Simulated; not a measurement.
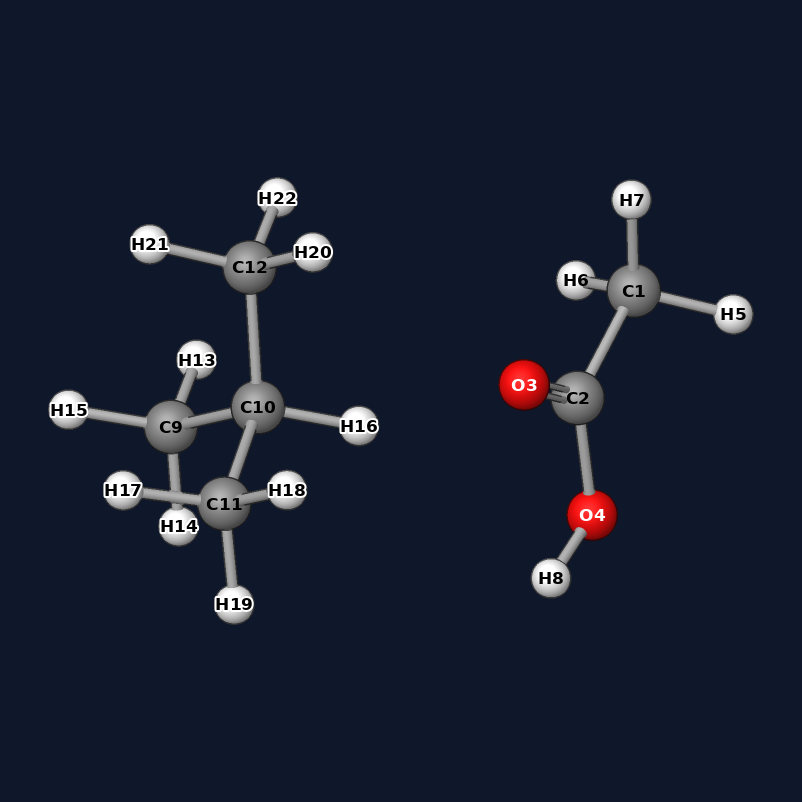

The questions are on Mulliken charges. The geometry was computed by an optimisation with PBE0-D4/def2-TZVP. No frequency run is at hand to confirm it as a minimum. Level of theory: RKS PBE0-D4/def2-TZVP.

Which atom carries the highest charge (most positive or least negative)?

Answer. H8 (0.33 e).

And the lowest?

Answer. C11 (−0.40 e).

List the Mulliken charges.

| atom | value (e) |
| --- | --- |
| C1 | −0.36 |
| C2 | 0.28 |
| O3 | −0.32 |
| O4 | −0.37 |
| H5 | 0.15 |
| H6 | 0.15 |
| H7 | 0.15 |
| H8 | 0.33 |
| C9 | −0.36 |
| C10 | −0.02 |
| C11 | −0.40 |
| C12 | −0.39 |
| H13 | 0.12 |
| H14 | 0.12 |
| H15 | 0.11 |
| H16 | 0.07 |
| H17 | 0.11 |
| H18 | 0.14 |
| H19 | 0.11 |
| H20 | 0.15 |
| H21 | 0.11 |
| H22 | 0.11 |

Mulliken values depend strongly on the basis set and can even reverse the polarity of a bond.

The PBE0-D4/def2-TZVP relaxation behind this (22 atoms in its input) took 77 s on one NVIDIA H100 GPU, with 4 threads (processor not recorded). The GPU was shared, so the time is rough. The program was a development build.
